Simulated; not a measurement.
**Rb2Al: a trial structure relaxed**

Aim: relax Rb2Al from this start, MgGa2 type (P6_3/mmc, No. 194), and see where it ends.

Method: DFT PBE, scalar-relativistic, plane waves, PAW.

1 further run of the same task is left out (it didn't finish).

## Step 1: Starting point

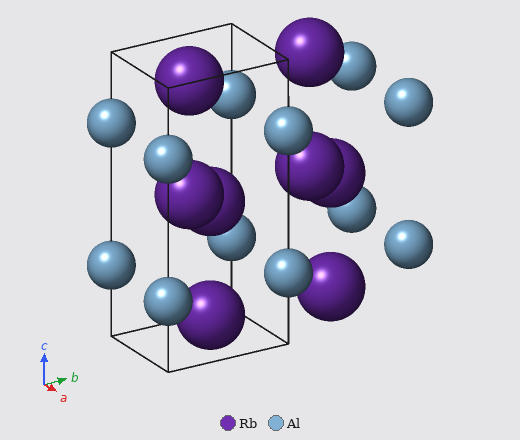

The starting structure, seen slightly off an axis (rubidium purple, aluminium light blue). 1×2×1 cells are drawn. Atoms on the faces are drawn again on the opposite ones.

Coordinates:

```xyz
6
Lattice="5.2546 0.0000 0.0000 -2.6273 4.5506 0.0000 0.0000 0.0000 8.4475" Properties=species:S:1:pos:R:3 pbc="T T T"
Rb    0.0000    3.0337    3.8014
Rb    2.6273    1.5169    8.0251
Rb    0.0000    3.0337    0.4224
Rb    2.6273    1.5169    4.6461
Al    0.0000    0.0000    2.1119
Al    0.0000    0.0000    6.3356
```

This is candidate A: MgGa2 type (P6_3/mmc, No. 194).

## Step 2: Probe: one point at the start (candidate A)

Contents of input.yaml:

```yaml
crystal:
  lattice:
    - [5.2545884219, 0.0, 0.0]
    - [-2.627294211, 4.5506070599, 0.0]
    - [0.0, 0.0, 8.4475086918]
  atoms:
    - { symbol: Rb, position: [0.3333333333, 0.6666666667, 0.45] }
    - { symbol: Rb, position: [0.6666666667, 0.3333333333, 0.95] }
    - { symbol: Rb, position: [0.3333333333, 0.6666666667, 0.05] }
    - { symbol: Rb, position: [0.6666666667, 0.3333333333, 0.55] }
    - { symbol: Al, position: [0.0, 0.0, 0.25] }
    - { symbol: Al, position: [0.0, 0.0, 0.75] }
basis:
  ecutwfc: 420
kpoints:
  mp_grid: { grid: [6, 6, 2] }
hamiltonian:
  xc: pbe
scf:
  occupations: { method: gaussian, width: 0.1 }
  lower_state_search: "off"
output:
  forces: true
  stress: true
  eigenvalues: true
```

Launch:

```bash
$ dft run input.yaml --threads 1 --pin off --max-ram 2560MiB --backend cpu --events-out ev --progress --plain --runs-dir out
```

Standard output (excerpt; [...] marks lines left out):

```text
Warning: RAYON_NUM_THREADS=1 ignored (pool sized by the plan → 1); use --threads N
[...]
Pseudopotentials: kind: paw
Pseudopotential: Rb, paw, valence charge 9, recommended cutoff 420 eV (normal), Rb.paw
Pseudopotential: Al, paw, valence charge 3, recommended cutoff 420 eV (normal), Al.paw
Functional definition: PBE
[...]
Crystal: 6 atoms, lattice volume = 201.993 Å³
Basis set: ecut = 420 eV, 3971 PW (Γ), exchange–correlation on 72×72×120 points (8 copies of the dense FFT grid, shifted against one another)
Bands: 27, of which v1, the nominal top of the filled ones, is band 21 counted from 1 (20 counted from 0)
Symmetry: 24 space group operations
Space group: P63/mmc (ITA 194), of the structure as read, at distance tolerance 5.9e-5 Å
k-points: 14 of 72
[...]
SCF iter   1: F=—  HF=-14139.503058 eV  |F-HF|=—  |Δ(HF+E_count)|=         —  Δρ=3.09e-3  dr2=7.02e-2  ethr=1.77e-3  ⟨swp⟩=11.0  Hψ=2233  notcnv=0
[...]
SCF iter   7: F=-14139.485563 eV  HF=-14139.485563 eV  |F-HF|=2.73e-9  |Δ(HF+E_count)|=  4.37e-11  Δρ=2.28e-6  dr2=2.10e-8  ethr=2.38e-10  ⟨swp⟩=9.4  Hψ=1883  notcnv=0
[...]
SCF converged after 7 iterations
Free energy (F): -14139.485563 eV
[...]
E sigma→0 (E₀):  -14139.463213 eV
Entropy (-TS):   -0.044700 eV (-7.450 meV/atom)
Fermi energy:    6.098686 eV
[...]
--- Forces (eV/Å), atoms counted from 1 ---
  atom   1  Rb     0.00000000     0.00000000     0.12525070
  atom   2  Rb     0.00000000    -0.00000000     0.12525070
  atom   3  Rb     0.00000000     0.00000000    -0.12525070
  atom   4  Rb    -0.00000000    -0.00000000    -0.12525070
  atom   5  Al    -0.00000000     0.00000000     0.00000000
  atom   6  Al     0.00000000     0.00000000    -0.00000000
[...]
--- Stress (GPa, compression-positive) ---
        6.900627       0.000000       0.000000
        0.000000       6.900627       0.000000
        0.000000       0.000000       4.053153
  P = ⅓ Tr σ = 5.9515 GPa (59.515 kbar)
--- Band table (eV; the first three rows and the last of 14) ---
  k-point 0: bands = ["-22.5076", "-22.4275", "-22.0441", "-21.9613", "-7.1360", "-7.1360", "-7.0268", "-7.0268", "-6.9296", "-6.6013", "-6.1124", "-5.8956", "-5.8956", "-5.8782", "-5.7706", "-5.7706", "0.7838", "2.2315", "4.4289", "6.4499", "6.4499", "6.7789", "6.7789", "7.9057", [...]
[...]
```

Run time: 2.1 s. Hardware: 1 thread of Intel Xeon 6975P-C (Granite Rapids), shared host; peak memory 0.43 GiB.

The probe gives pressure 6.0 GPa, largest force 0.13 eV/Å, gap on this mesh none (metal). Stress or forces are large, so a loose relaxation on a coarse mesh comes first.

## Step 3: A loose first relaxation (candidate A)

Edit input.yaml of step 2 so:

```diff
@@ -25 +25,6 @@
   eigenvalues: true
+relax:
+  adjacent_minimum: "off"
+  f_tol: 0.04
+  max_steps: 70
+  cell: { stress_tol: 0.4 }
```

Launch:

```bash
$ dft run input.yaml --threads 1 --pin off --max-ram 2560MiB --backend cpu --events-out ev --progress --plain --runs-dir out
```

Standard output:

```text
Warning: RAYON_NUM_THREADS=1 ignored (pool sized by the plan → 1); use --threads N
Engine: dft, x86_64-unknown-linux-gnu
[... 4 set-up lines as earlier in the session ...]
  parameter kappa = 0.804
  parameter beta = 0.06672455060314922
  exchange = pbe_x(kappa = kappa, mu = beta*pi^2/3)
  correlation = pbe_c(beta = beta)
Crystal: 6 atoms, lattice volume = 201.993 Å³
Basis set: ecut = 420 eV, 3971 PW (Γ), exchange–correlation on 72×72×120 points (8 copies of the dense FFT grid, shifted against one another)
Bands: 27, of which v1, the nominal top of the filled ones, is band 21 counted from 1 (20 counted from 0)
[... 2 set-up lines as earlier in the session ...]
k-points: 14 of 72
Non-local potential: Rb, projectors of the file, l = 0: 3, l = 1: 2, l = 2: 2
Non-local potential: Al, projectors of the file, l = 0: 2, l = 1: 2, l = 2: 1
PAW form: soft (Blöchl's): semilocal exchange-correlation on the pseudo side does not see the compensation charge
PAW one-centre angular grid: Rb, 110 points (default); XC on 64 Gauss nodes
PAW one-centre angular grid: Al, 110 points (default); XC on 64 Gauss nodes
Initial density: superposition of atomic densities (neutral atoms: chi_scale 0, normalization atom), corrected by the library's trained network
Initial wavefunctions: pseudopotential atomic-orbital guess
Functional: x = pbe(κ = 0.804, μ = 0.2195149727645171), c = pbe(β = 0.06672455060314922)
SCF iter   1: F=—  HF=-14139.503057 eV  |F-HF|=—  |Δ(HF+E_count)|=         —  Δρ=3.09e-3  dr2=7.02e-2  ethr=1.77e-3  ⟨swp⟩=11.0  Hψ=2233  notcnv=0
preconditioner: auto → Kerker (q_TF=auto, 2.100 Å⁻¹)  [metal: Δε(μ)=0.016 eV  Ē_g=11.149 eV  σ=0.100 eV  W_gap=0.09  n_scr=34 (ndim 8)  ℏωp=15.2 eV  f_vac=0.000  D(μ)=8.42/eV (n_scr^D=66)]
SCF iter   2: F=—  HF=-14139.491890 eV  |F-HF|=—  |Δ(HF+E_count)|=   1.12e-2  Δρ=1.98e-3  dr2=3.09e-2  ethr=1.67e-4  ⟨swp⟩=1.0  Hψ=490  notcnv=0
SCF iter   3: F=—  HF=-14139.485268 eV  |F-HF|=—  |Δ(HF+E_count)|=   6.62e-3  Δρ=5.65e-4  dr2=7.41e-4  ethr=7.35e-5  ⟨swp⟩=2.0  Hψ=438  notcnv=0
SCF iter   4: F=—  HF=-14139.485502 eV  |F-HF|=—  |Δ(HF+E_count)|=   2.34e-4  Δρ=1.49e-4  dr2=1.03e-4  ethr=1.77e-6  ⟨swp⟩=2.9  Hψ=642  notcnv=0
SCF iter   5: F=—  HF=-14139.485502 eV  |F-HF|=—  |Δ(HF+E_count)|=   1.71e-7  Δρ=2.72e-5  dr2=1.90e-6  ethr=2.45e-7  ⟨swp⟩=2.0  Hψ=450  notcnv=0
SCF iter   6: F=—  HF=-14139.485563 eV  |F-HF|=—  |Δ(HF+E_count)|=   6.10e-5  Δρ=7.93e-6  dr2=2.95e-7  ethr=4.53e-9  ⟨swp⟩=2.0  Hψ=589  notcnv=0
SCF iter   7: F=-14139.485563 eV  HF=-14139.485563 eV  |F-HF|=2.70e-9  |Δ(HF+E_count)|=  1.11e-10  Δρ=2.28e-6  dr2=2.10e-8  ethr=2.38e-10  ⟨swp⟩=9.5  Hψ=1896  notcnv=0
SCF 1 converged in 7 iterations: F = -14139.485563 eV  dr2 = 2.10e-8
relax step   1: F+E_penalty+E_count = -14139.48556314 eV  Δ(F+E_penalty+E_count) = +0.000e0 eV  max|allowed force component| = 1.253e-1 eV/Å  Δτ_max = 0.0000 Å  P = +5.951 GPa  Ω = 201.993 Å³  (7 SCF iters, dr2 threshold 1.00e-7 eV, accepted)
Crystal: 6 atoms, lattice volume = 226.950 Å³
Basis set: ecut = 420 eV, 4403 PW (Γ), exchange–correlation on 72×72×120 points (8 copies of the dense FFT grid, shifted against one another)
Initial density: handed on by an earlier stage of this run
Initial wavefunctions: those handed on with the density
iter 1 solved again at ethr=7.46e-5 eV; its pass at ethr=3.10e-3 eV (dr2=3.13e-2 eV) is discarded
SCF iter   1: F=—  HF=-14140.269491 eV  |F-HF|=—  |Δ(HF+E_count)|=         —  Δρ=2.34e-3  dr2=3.18e-2  ethr=7.46e-5  ⟨swp⟩=3.0  Hψ=2465  notcnv=0
preconditioner: auto → Kerker (q_TF=auto, 2.060 Å⁻¹)  [metal: Δε(μ)=0.075 eV  Ē_g=11.065 eV  σ=0.100 eV  W_gap=0.40  n_scr=34 (ndim 8)  ℏωp=14.4 eV  f_vac=0.000  D(μ)=10.03/eV (n_scr^D=96)]
SCF iter   2: F=—  HF=-14140.264056 eV  |F-HF|=—  |Δ(HF+E_count)|=   5.43e-3  Δρ=1.35e-3  dr2=1.19e-2  ethr=7.46e-5  ⟨swp⟩=1.0  Hψ=378  notcnv=0
SCF iter   3: F=—  HF=-14140.260710 eV  |F-HF|=—  |Δ(HF+E_count)|=   3.35e-3  Δρ=3.35e-4  dr2=8.09e-4  ethr=2.84e-5  ⟨swp⟩=2.5  Hψ=547  notcnv=0
SCF iter   4: F=—  HF=-14140.260491 eV  |F-HF|=—  |Δ(HF+E_count)|=   2.19e-4  Δρ=1.35e-4  dr2=8.76e-5  ethr=1.93e-6  ⟨swp⟩=2.7  Hψ=626  notcnv=0
SCF iter   5: F=—  HF=-14140.260542 eV  |F-HF|=—  |Δ(HF+E_count)|=   5.15e-5  Δρ=2.84e-5  dr2=4.17e-6  ethr=2.09e-7  ⟨swp⟩=2.2  Hψ=476  notcnv=0
SCF iter   6: F=-14140.260542 eV  HF=-14140.260542 eV  |F-HF|=1.96e-8  |Δ(HF+E_count)|=   3.63e-7  Δρ=1.06e-5  dr2=5.28e-7  ethr=1.43e-9  ⟨swp⟩=7.8  Hψ=1885  notcnv=0
SCF 2 converged in 6 iterations: F = -14140.260542 eV  dr2 = 5.28e-7
relax step   2: F+E_penalty+E_count = -14140.26054241 eV  Δ(F+E_penalty+E_count) = -7.750e-1 eV  max|allowed force component| = 1.335e-1 eV/Å  Δτ_max = 0.0273 Å  P = +3.281 GPa  Ω = 226.950 Å³  energy of the carried Pulay correction = -1.417e-3 eV  (6 SCF iters, dr2 threshold 6.00e-7 eV, accepted)
Crystal: 6 atoms, lattice volume = 250.676 Å³
Basis set: ecut = 420 eV, 4925 PW (Γ), exchange–correlation on 72×72×120 points (8 copies of the dense FFT grid, shifted against one another)
iter 1 solved again at ethr=7.00e-5 eV; its pass at ethr=3.10e-3 eV (dr2=2.94e-2 eV) is discarded
SCF iter   1: F=—  HF=-14140.756128 eV  |F-HF|=—  |Δ(HF+E_count)|=         —  Δρ=2.12e-3  dr2=2.89e-2  ethr=7.00e-5  ⟨swp⟩=2.3  Hψ=2371  notcnv=0
preconditioner: auto → Kerker (q_TF=auto, 2.026 Å⁻¹)  [metal: Δε(μ)=0.059 eV  Ē_g=10.991 eV  σ=0.100 eV  W_gap=0.32  n_scr=34 (ndim 8)  ℏωp=13.7 eV  f_vac=0.000  D(μ)=9.93/eV (n_scr^D=96)]
SCF iter   2: F=—  HF=-14140.751758 eV  |F-HF|=—  |Δ(HF+E_count)|=   4.37e-3  Δρ=1.27e-3  dr2=1.18e-2  ethr=6.89e-5  ⟨swp⟩=1.0  Hψ=378  notcnv=0
SCF iter   3: F=—  HF=-14140.748598 eV  |F-HF|=—  |Δ(HF+E_count)|=   3.16e-3  Δρ=3.49e-4  dr2=1.03e-3  ethr=2.80e-5  ⟨swp⟩=2.2  Hψ=424  notcnv=0
SCF iter   4: F=—  HF=-14140.748269 eV  |F-HF|=—  |Δ(HF+E_count)|=   3.29e-4  Δρ=1.46e-4  dr2=1.36e-4  ethr=2.45e-6  ⟨swp⟩=2.0  Hψ=568  notcnv=0
SCF iter   5: F=—  HF=-14140.748440 eV  |F-HF|=—  |Δ(HF+E_count)|=   1.71e-4  Δρ=4.56e-5  dr2=1.09e-5  ethr=3.24e-7  ⟨swp⟩=2.9  Hψ=657  notcnv=0
SCF iter   6: F=—  HF=-14140.748440 eV  |F-HF|=—  |Δ(HF+E_count)|=   2.84e-7  Δρ=1.66e-5  dr2=1.51e-6  ethr=2.59e-8  ⟨swp⟩=2.2  Hψ=473  notcnv=0
SCF iter   7: F=-14140.748440 eV  HF=-14140.748440 eV  |F-HF|=2.41e-9  |Δ(HF+E_count)|=   2.22e-8  Δρ=5.07e-6  dr2=9.01e-8  ethr=1.43e-9  ⟨swp⟩=7.0  Hψ=1746  notcnv=0
SCF 3 converged in 7 iterations: F = -14140.748440 eV  dr2 = 9.01e-8
relax step   3: F+E_penalty+E_count = -14140.74844019 eV  Δ(F+E_penalty+E_count) = -4.879e-1 eV  max|allowed force component| = 1.399e-1 eV/Å  Δτ_max = 0.0568 Å  P = +1.717 GPa  Ω = 250.676 Å³  energy of the carried Pulay correction = -2.621e-3 eV  (7 SCF iters, dr2 threshold 6.00e-7 eV, accepted)
[... 11 lines left out ...]
relax step   4: F+E_penalty+E_count = -14141.09976623 eV  Δ(F+E_penalty+E_count) = -3.513e-1 eV  max|allowed force component| = 1.425e-1 eV/Å  Δτ_max = 0.0865 Å  P = +0.681 GPa  Ω = 269.733 Å³  energy of the carried Pulay correction = -3.502e-3 eV  (6 SCF iters, dr2 threshold 6.00e-7 eV, accepted)
[... 11 lines left out ...]
relax step   5: F+E_penalty+E_count = -14141.44964928 eV  Δ(F+E_penalty+E_count) = -3.499e-1 eV  max|allowed force component| = 1.154e-1 eV/Å  Δτ_max = 0.1261 Å  P = -0.004 GPa  Ω = 281.269 Å³  energy of the carried Pulay correction = -4.002e-3 eV  (6 SCF iters, dr2 threshold 6.00e-7 eV, accepted)
[... 12 lines left out ...]
relax step   6: F+E_penalty+E_count = -14141.68602091 eV  Δ(F+E_penalty+E_count) = -2.364e-1 eV  max|allowed force component| = 6.916e-2 eV/Å  Δτ_max = 0.0750 Å  P = -0.212 GPa  Ω = 280.385 Å³  energy of the carried Pulay correction = -3.964e-3 eV  (6 SCF iters, dr2 threshold 6.00e-7 eV, accepted)
[... 10 lines left out ...]
relax step   7: F+E_penalty+E_count = -14141.80446083 eV  Δ(F+E_penalty+E_count) = -1.184e-1 eV  max|allowed force component| = 6.397e-3 eV/Å  Δτ_max = 0.0472 Å  P = -0.203 GPa  Ω = 274.088 Å³  energy of the carried Pulay correction = -3.693e-3 eV  (5 SCF iters, dr2 threshold 6.00e-7 eV, accepted)
[... 10 lines left out ...]
relax step   8: F+E_penalty+E_count = -14141.81760859 eV  Δ(F+E_penalty+E_count) = -1.315e-2 eV  max|allowed force component| = 4.564e-3 eV/Å  Δτ_max = 0.0014 Å  P = -0.066 GPa  Ω = 267.337 Å³  energy of the carried Pulay correction = -3.395e-3 eV  (5 SCF iters, dr2 threshold 6.00e-7 eV, accepted)
Basis set: ecut = 420 eV, 5207 PW (Γ), exchange–correlation on 90×90×96 points (8 copies of the dense FFT grid, shifted against one another)
Initial wavefunctions: pseudopotential atomic-orbital guess (no wavefunctions were taken with the density)
iter 1 solved again at ethr=1.32e-6 eV; its pass at ethr=3.10e-3 eV (dr2=5.56e-4 eV) is discarded
SCF iter   1: F=—  HF=-14141.860325 eV  |F-HF|=—  |Δ(HF+E_count)|=         —  Δρ=2.84e-4  dr2=1.78e-4  ethr=1.32e-6  ⟨swp⟩=3.1  Hψ=3027  notcnv=0
preconditioner: auto → Resta (q_TF=auto, 2.004 Å⁻¹)  ε∞=5.2  [insulator: Δε(μ)=0.153 eV  Ē_g=3.508 eV  σ=0.100 eV  W_gap=0.53  n_scr=28 (ndim 8)  ℏωp=7.2 eV  f_vac=0.000  D(μ)=5.15/eV (n_scr^D=22)  ε∞_Penn≈5.2]
SCF iter   2: F=—  HF=-14141.860635 eV  |F-HF|=—  |Δ(HF+E_count)|=   3.10e-4  Δρ=1.51e-4  dr2=4.46e-5  ethr=4.24e-7  ⟨swp⟩=2.0  Hψ=449  notcnv=0
SCF iter   3: F=—  HF=-14141.860745 eV  |F-HF|=—  |Δ(HF+E_count)|=   1.11e-4  Δρ=1.09e-5  dr2=1.68e-7  ethr=1.06e-7  ⟨swp⟩=2.0  Hψ=456  notcnv=0
SCF iter   4: F=—  HF=-14141.860733 eV  |F-HF|=—  |Δ(HF+E_count)|=   1.21e-5  Δρ=2.22e-6  dr2=1.70e-8  ethr=4.01e-10  ⟨swp⟩=2.4  Hψ=726  notcnv=0
SCF iter   5: F=-14141.860733 eV  HF=-14141.860733 eV  |F-HF|=8.19e-11  |Δ(HF+E_count)|=   8.38e-9  Δρ=4.96e-7  dr2=1.01e-9  ethr=9.14e-12  ⟨swp⟩=7.9  Hψ=1909  notcnv=0
SCF 9 converged in 5 iterations: F = -14141.860733 eV  dr2 = 1.01e-9
relax step   9: F+E_penalty+E_count = -14141.86073319 eV  Δ(F+E_penalty+E_count) = -4.312e-2 eV  max|allowed force component| = 4.559e-3 eV/Å  Δτ_max = 0.0000 Å  P = +0.043 GPa  Ω = 267.337 Å³  stress off target by 1.72e-1 GPa  SCF on the basis re-selected at this cell (its energy is not comparable with the rows above)  (5 SCF iters)
basis re-selected at this cell: Δ(F+E_penalty+E_count) = -4.312e-2 eV, ΔP = +0.108 GPa vs the last step (what re-selecting the basis moved, of the pressure what is left beyond the Pulay correction that the steps carried, after the strain that the cell walked since its last selection, with what the two solves' SCF thresholds leave and, on support functions, any second-order correction that the steps lacked; it is no measure of the basis error at this ecutwfc). The dense FFT grid was sized anew with the basis: this SCF ran on 45×45×48 points, the steps before it on 36×36×60, so part of this shift can come from that change (see relax.cell in the input reference). This SCF's stress stands 1.72e-1 GPa from its target on what of the cell is left free (relax.cell.stress_tol is 4.00e-1 GPa) and its largest allowed force component is 4.56e-3 eV/Å (relax.f_tol is 4.00e-2 eV/Å): within both
SCF converged after 5 iterations
Free energy (F): -14141.860733 eV
Harris-Foulkes:  -14141.860733 eV  (|F-HF|=8.19e-11)
Internal energy: -14141.835054 eV  (E = F + TS)
E sigma→0 (E₀):  -14141.847894 eV
Entropy (-TS):   -0.025679 eV (-4.280 meV/atom)
Fermi energy:    4.245152 eV
--- Per-component energies (eV) ---
  E_band       = -379.096760
  E_kinetic    = 804.070337
  E_local      = -2502.696334  (includes V_loc(G=0)·N_el)
  E_nonlocal   = 716.054679
  E_hartree    = 677.182570
  E_xc         = -594.705048
  E_vxc        = -596.169575  (∫ρ·V_xc dr)
  E_paw        = -11406.141756  (= ΣΔE_a)
  E_vpaw       = -154.721168  (= ΣTr[D̂ρ^β])
  E_aug_tail   = -0.000007  (compensation charges beyond the density's cutoff)
  E_ewald      = -1835.599493
  E_smearing   = -0.025679  (= −TS)
  E_closure    = 0.000000  (closes the sum)
  Σ components = -14141.860733   (vs F -14141.860733, Δ=0.00e0)
--- Forces (eV/Å), atoms counted from 1 ---
  atom   1  Rb     0.00000000    -0.00000000     0.00455921
  atom   2  Rb    -0.00000000     0.00000000     0.00455921
  atom   3  Rb     0.00000000     0.00000000    -0.00455921
  atom   4  Rb    -0.00000000     0.00000000    -0.00455921
  atom   5  Al    -0.00000000     0.00000000    -0.00000000
  atom   6  Al     0.00000000     0.00000000     0.00000000
  max |Σ_I F_I| component: 2.78e-17 eV/Å
--- Stress (GPa, compression-positive) ---
       -0.021892       0.000000       0.000000
       -0.000000      -0.021892       0.000000
        0.000000       0.000000       0.172127
  P = ⅓ Tr σ = 0.0428 GPa (0.428 kbar)
--- Band table (eV; the first three rows and the last of 14) ---
  k-point 0: bands = ["-24.5259", "-24.4532", "-24.4304", "-24.3619", "-9.2245", "-9.0639", "-8.7978", "-8.7978", "-8.6397", "-8.6397", "-8.3838", "-8.3838", "-8.2616", "-8.2616", "-8.2156", "-8.1350", "-0.8204", "1.3257", "3.0655", "3.8527", "3.8527", "4.4216", "5.3147", "5.3147", "5.6545", "5.6545", "6.6448"]
  k-point 1: bands = ["-24.4786", "-24.4786", "-24.4080", "-24.4080", "-8.7501", "-8.7501", "-8.7200", "-8.7200", "-8.7200", "-8.7200", "-8.6231", "-8.6231", "-8.3234", "-8.3234", "-8.3234", "-8.3234", "-0.1005", "-0.1005", "4.3809", "4.3809", "4.3809", "4.3809", "5.5325", "5.5325", "5.7912", "5.7912", "6.2541"]
  k-point 2: bands = ["-24.5216", "-24.4575", "-24.4264", "-24.3660", "-9.2150", "-9.0734", "-8.8095", "-8.7806", "-8.6491", "-8.6227", "-8.4053", "-8.3711", "-8.2807", "-8.2512", "-8.2109", "-8.1398", "-0.7429", "1.3063", "3.1639", "3.2496", "3.8897", "4.8870", "4.9568", "5.1785", "5.9020", "6.2948", "6.3173"]
  k-point 13: bands = ["-24.4439", "-24.4439", "-24.4430", "-24.4430", "-8.7828", "-8.7828", "-8.6920", "-8.6920", "-8.6857", "-8.6857", "-8.5245", "-8.5245", "-8.5238", "-8.5238", "-8.2598", "-8.2598", "0.1215", "0.1215", "3.7400", "3.7400", "3.7402", "3.7402", "5.6306", "5.6306", "6.8739", "6.8739", "6.8778"]
--- Relaxed structure (8 steps of the walk, 8 accepted, 1 SCFs on fresh bases) ---
  F+E_penalty+E_count = -14141.86073319 eV   max|allowed force component| = 4.559e-3 eV/Å   (the final SCF, on the basis selected at the relaxed cell)
  cell:  # Å, volume = 267.3367 Å³
    - [6.576039447392894, 3.612715132863272e-11, 9.383797492857313e-18]
    - [-3.288019723727734, 5.6950172177127625, -4.691898746473302e-18]
    - [1.5085807777394465e-17, -1.8485547213071396e-33, 7.138370851497361]
  atoms:
    - { symbol: Rb, position: [0.3333333333333333, 0.6666666666666666, 0.4997655394181446] }
    - { symbol: Rb, position: [0.6666666666666667, 0.33333333333333337, 0.9997655394181449] }
    - { symbol: Rb, position: [0.3333333333333333, 0.6666666666666666, 0.00023446058185549852] }
    - { symbol: Rb, position: [0.6666666666666667, 0.33333333333333337, 0.5002344605818557] }
    - { symbol: Al, position: [2.8888949165808538e-34, -1.5400681674619752e-34, 0.25000000000000006] }
    - { symbol: Al, position: [-1.925929944387236e-34, 5.866366530973925e-34, 0.7500000000000001] }
```

Wall time 21 s (1 thread of Intel Xeon 6975P-C (Granite Rapids), shared host); peak memory 0.49 GiB.

Relaxation path:

| step | energy from step 1 (eV/cell) | largest force component (eV/Å) | pressure (GPa) | volume (Å³) |
| --- | --- | --- | --- | --- |
| 1 | 0.0000 | 0.1253 | 5.95 | 201.99 |
| 2 | -0.7750 | 0.1335 | 3.28 | 226.95 |
| 3 | -1.2629 | 0.1399 | 1.72 | 250.68 |
| 4 | -1.6142 | 0.1425 | 0.68 | 269.73 |
| 5 | -1.9641 | 0.1154 | 0.00 | 281.27 |
| 6 | -2.2005 | 0.0692 | -0.21 | 280.38 |
| 7 | -2.3189 | 0.0064 | -0.20 | 274.09 |
| 8 | -2.3320 | 0.0046 | -0.07 | 267.34 |
| 9 | -2.3752 | 0.0046 | 0.04 | 267.34 |

Step 1 is the start. Step 9 repeats the geometry before it on a plane-wave basis chosen anew for that cell, so its energy need not be comparable with the rows above.

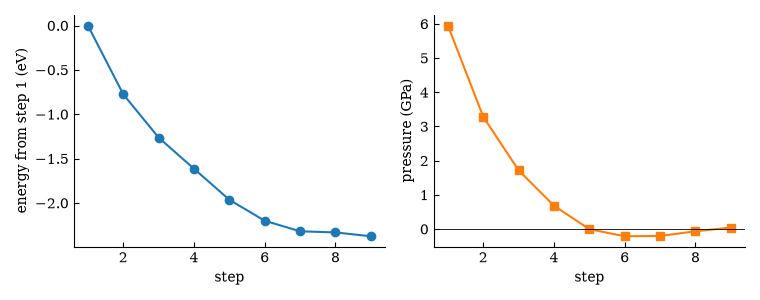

Energy and pressure along the relaxation.

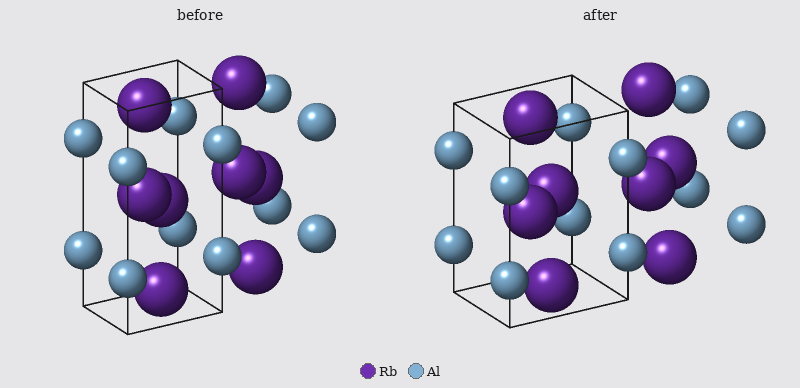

The structure before (left) and after (right) the relaxation, drawn at the same scale.

|  | before | after | change |
| --- | --- | --- | --- |
| a (Å) | 5.255 | 6.576 | +25.1 % |
| b (Å) | 5.255 | 6.576 | +25.1 % |
| c (Å) | 8.448 | 7.138 | -15.5 % |
| volume (Å³/atom) | 33.67 | 44.56 | +32.3 % |
| shortest distance (Å) | 3.149 | 3.566 | +13.2 % |
| space group (0.01 Å) | P6_3/mmc | P6/mmm | changed |

The run keeps the 24 symmetry operations of the start, so it could not have lowered the symmetry.

(Continued in part 2 of 2.)
